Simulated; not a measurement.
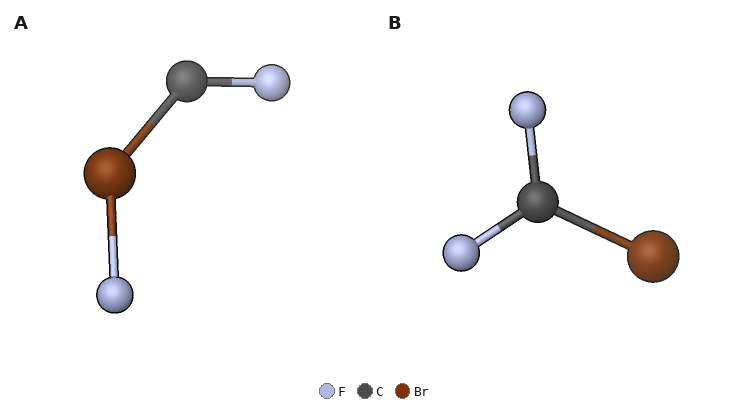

2 stationary structures of one formula. State: charge +1, singlet. Geometries: PBE0-D4/def2-TZVP. Electronic energies: RHF-CCSD(T) (frozen core)/def2-TZVPP, without zero-point energy. No frequency run is at hand to confirm each as a minimum.

Which structure is the most stable?

Answer. B is lowest (C2v); A lies 4.333 eV above it (Cs).

Give E(B) − E(A) in eV at these levels too: B3LYP-D4/def2-TZVPP; RHF-CCSD(T) (frozen core)/def2-TZVPP; PBE0-D4/def2-TZVP; PBE-D4/def2-TZVPP; r2SCAN-D4/def2-TZVPP; ωB97M-V/def2-TZVPP; PBE0-D4/def2-TZVPP.

```tsv
level	E(B) − E(A) (eV)
B3LYP-D4/def2-TZVPP	−4.185
RHF-CCSD(T) (frozen core)/def2-TZVPP	−4.333
PBE0-D4/def2-TZVP	−4.398
PBE-D4/def2-TZVPP	−3.826
r2SCAN-D4/def2-TZVPP	−4.137
ωB97M-V/def2-TZVPP	−4.548
PBE0-D4/def2-TZVPP	−4.398
```

Run times: 14 timed runs behind this (inputs of 4 atoms) took 1.2 to 26 s of wall time each (median 3.5 s), on 2 threads of Arm Neoverse V2. The hosts were shared with other jobs. The program was a development build.
